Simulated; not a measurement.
```cif
data_structure
_symmetry_space_group_name_H-M 'P 1'
_symmetry_Int_Tables_number 1
_cell_length_a 4.1207
_cell_length_b 4.1207
_cell_length_c 5.8604
_cell_angle_alpha 90.000
_cell_angle_beta 90.000
_cell_angle_gamma 90.000
_cell_volume 99.51
loop_
_atom_site_label
_atom_site_type_symbol
_atom_site_fract_x
_atom_site_fract_y
_atom_site_fract_z
_atom_site_occupancy
Si1 Si 0.50000 0.00000 0.76835 1
Si2 Si 0.00000 0.50000 0.23165 1
Sn1 Sn 0.00000 0.00000 0.50000 1
Ge1 Ge 0.50000 0.50000 0.00000 1
```

Space group P-4m2.

Computed with an electronic-structure code, DFT PBE, scalar-relativistic, plane waves, PAW.

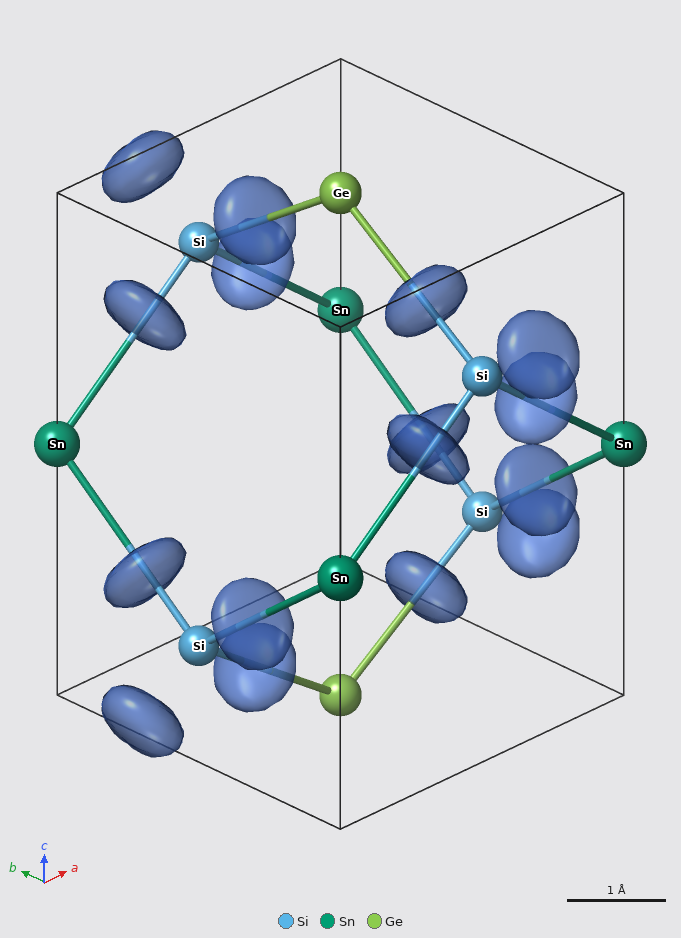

Si2SnGe. Isosurface of the electron localisation function at 0.85 (blue), seen at an oblique angle. Core shells and regions of very low density are left out. Sticks mark near contacts.

Core electrons are frozen (PAW), and the valence fields are smoothed inside the atomic spheres.

**Where are the electrons localised?**

At this value the surface marks out four regions between bonded Ge–Si atoms (shared pairs) and four lobes of the valence shell of Si pointing towards Sn (polar bonds), counted in one cell of 4 atoms. Regions shared between cells count once.

Values along some short contacts:
Si–Ge (2.47 Å): the ELF peaks at about 0.90 between the atoms, as expected for a shared electron pair. Si–Sn (2.59 Å): the ELF peaks at about 0.90 in the valence shell of Si, 1.0 Å from its nucleus, and is about 0.75 at the midpoint.

Timing: the PBE cell relaxation behind this (4 atoms in its input) needed 18 s of wall time on 4 threads of virtual AMD Turin (Zen 5), with a peak memory of 0.58 GiB. The command was `dft run input.yaml --threads 4 --pin off --max-ram 12288MiB --backend cpu --events-out ev --progress --plain --runs-dir out`. The host was shared, so the time is rough. The program was a development build.
